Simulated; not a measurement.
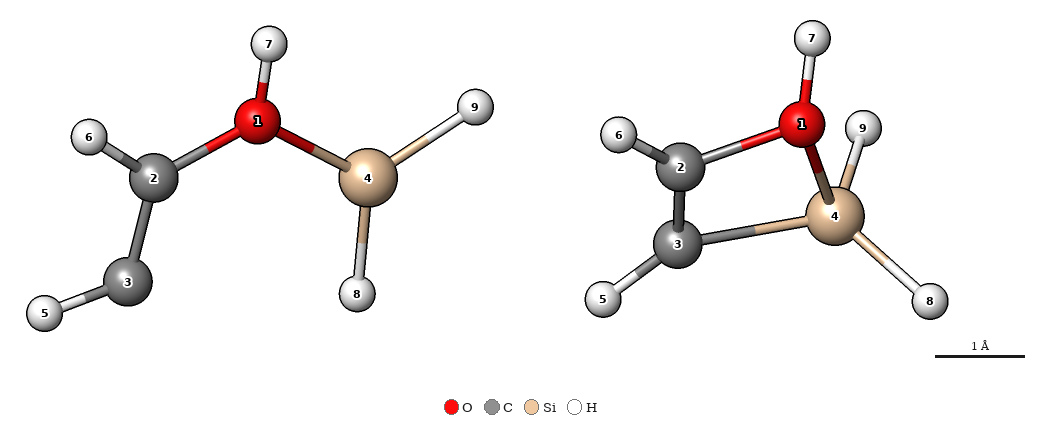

Two geometries of C$_{2}$H$_{5}$OSi (charge +1), drawn at one scale. One is the start of a relaxation, the other its converged end. Style: ball-and-stick. Shown at a tilt.

Method: RKS PBE-D4/def2-SVP. Settings: force threshold 0.03 eV/Å; at most 250 steps.

Q: Which one is relaxed?

A: The right one is the relaxed one. It is one of the separated reactants of a reaction. H9 moves most after the best rigid fit: 1.71 Å. By element the largest moves are H 1.71 Å, Si 0.74 Å, C 0.68 Å, O 0.61 Å. Among the contacts that change: C3–Si4 3.083 → 1.858 Å, C2–Si4 2.776 → 2.347 Å, O1–Si4 1.757 → 1.924 Å, O1–C2 1.370 → 1.458 Å. New bonds form, among them: C3–Si4 (3.08 → 1.86 Å). Bond angles that change, for instance: C2–O1–Si4 124.7° → 86.7°, C3–C2–H6 117.2° → 137.2°, O1–Si4–H8 122.2° → 106.7°. Over 13 accepted moves (14 points after the start) the energy falls by 125.7 kcal/mol. Largest force component: 3 eV/Å at the start, 0.019 eV/Å at the end. The line search rejected the trial step at point 13 of the run. Cost: 29 s on 2 threads of Arm Neoverse V1, with other jobs on the host.
